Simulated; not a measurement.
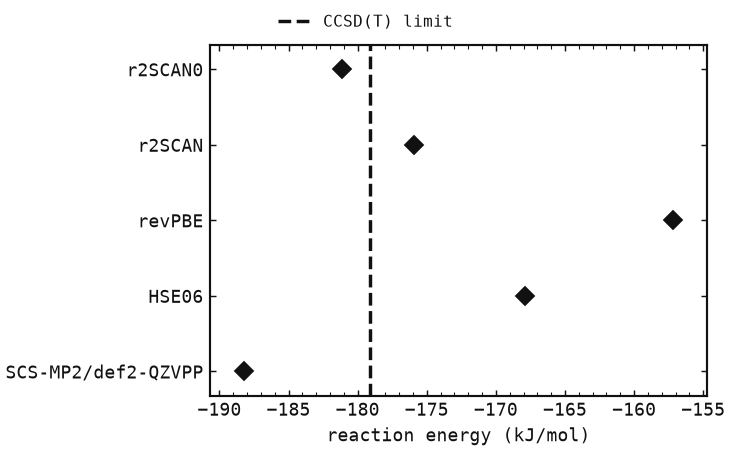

Electronic reaction energy of AlSiH₃F₂ (F[SiH](F)[AlH2]) + HI (I) → AlH₂I ([AlH2][I]) + SiH₂F₂ (F[SiH2]F) (SMILES in brackets) at several levels (functionals in def2-TZVPP unless a basis is named), isolated molecules at PBE0-D4 triple-zeta geometries, minima by their frequencies, no zero-point or thermal terms. The line is frozen-core CCSD(T) at the basis limit (MP2 extrapolated from triple and quadruple zeta, plus CCSD(T) less MP2 in a smaller set). The distance of SCS-MP2/def2-QZVPP to the limit includes basis error. Core potentials past Kr. The limit lies 4.5 kJ/mol from CCSD(T)/def2-TZVPP, so the line itself is uncertain by a part of that.

> What range do the values span, the line included?

From −188.2 kJ/mol (SCS-MP2/def2-QZVPP) to −157.2 kJ/mol (revPBE).

> Which level comes closest to the line (CCSD(T) limit), and which misses most?

Closest r2SCAN0 (−181.1 kJ/mol), against −179.1 kJ/mol; farthest revPBE (−157.2 kJ/mol).

Note: outer-core shells are correlated without core-valence functions, which makes the correlated values less sure; spin-orbit coupling is left out, and with I it can shift these values.
